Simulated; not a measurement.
**W: one candidate structure**

Where does W go from the start given, samarium (9R) type (R-3m, No. 166)?

Method: DFT PBE, scalar-relativistic, plane waves, PAW.

## 1. The structure to begin with

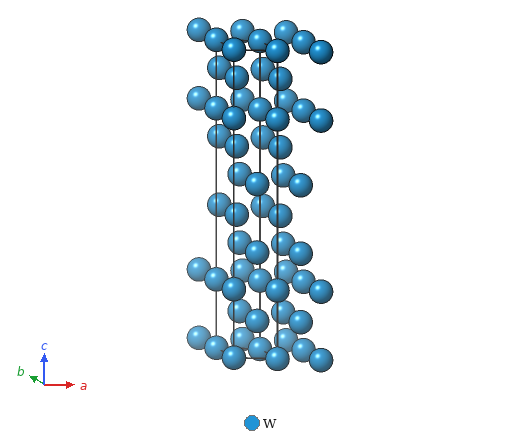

The starting structure, seen slightly off an axis (tungsten blue). 2×2×1 cells are drawn. Atoms on the faces are drawn again on the opposite ones. The cell drawn here is the conventional one.

Structure file:

```cif
data_structure
_symmetry_space_group_name_H-M 'P 1'
_symmetry_Int_Tables_number 1
_cell_length_a 7.4106
_cell_length_b 7.4106
_cell_length_c 7.4106
_cell_angle_alpha 23.220
_cell_angle_beta 23.220
_cell_angle_gamma 23.220
_cell_volume 55.53
loop_
_atom_site_label
_atom_site_type_symbol
_atom_site_fract_x
_atom_site_fract_y
_atom_site_fract_z
_atom_site_occupancy
W1 W 0.00000 0.00000 0.00000 1
W2 W 0.22222 0.22222 0.22222 1
W3 W 0.77778 0.77778 0.77778 1
```

## 2. A first look at the start

The input, input.yaml:

```yaml
crystal:
  lattice:
    - [1.4913787366, 0.861047915, 7.2077398536]
    - [-1.4913787366, 0.861047915, 7.2077398536]
    - [0.0, -1.7220958301, 7.2077398536]
  atoms:
    - { symbol: W, position: [0.0, 0.0, 0.0] }
    - { symbol: W, position: [0.22222, 0.22222, 0.22222] }
    - { symbol: W, position: [0.77778, 0.77778, 0.77778] }
basis:
  ecutwfc: 420
kpoints:
  mp_grid: { grid: [9, 9, 9] }
hamiltonian:
  xc: pbe
scf:
  occupations: { method: gaussian, width: 0.1 }
  lower_state_search: "off"
output:
  forces: true
  stress: true
  eigenvalues: true
```

Output, cut to the lines that bear on the results:

```text
[...]
SCF converged after 6 iterations
Free energy (F): -31152.263600 eV
[...]
E sigma→0 (E₀):  -31152.248128 eV
Entropy (-TS):   -0.030942 eV (-10.314 meV/atom)
Fermi energy:    18.528535 eV
[...]
--- Forces (eV/Å), atoms counted from 1 ---
  atom   1  W      0.00000000     0.00000000    -0.00000000
  atom   2  W      0.00000000    -0.00000000     0.20493652
  atom   3  W     -0.00000000     0.00000000    -0.20493652
[...]
--- Stress (GPa, compression-positive) ---
      -29.620137       0.000000      -0.000000
        0.000000     -29.620137      -0.000000
       -0.000000      -0.000000     -19.334144
  P = ⅓ Tr σ = -26.1915 GPa (-261.915 kbar)
--- Band table (eV; the first three rows and the last of 85) ---
  k-point 0: bands = ["-55.2958", "-55.2478", "-55.2466", "-19.6611", "-19.6600", "-19.1963", "-19.1963", "-19.1952", "-19.1952", "-19.1111", "-19.1111", "-19.0642", "10.1494", "13.0837", "13.0890", "17.4825", "17.5048", "17.8958", "17.8958", "18.1779", "18.1779", "18.1821", "18.5336", [...]
[...]
```

Wall time 5.2 s (1 thread of an Arm CPU, shared host); peak memory 0.34 GiB.

Read-out: pressure -26.2 GPa, largest force 0.20 eV/Å, gap on this mesh none (metal). With stress or forces this large, a rough relaxation on a coarse mesh goes ahead of the careful one.

(Continued in part 2 of 4.)
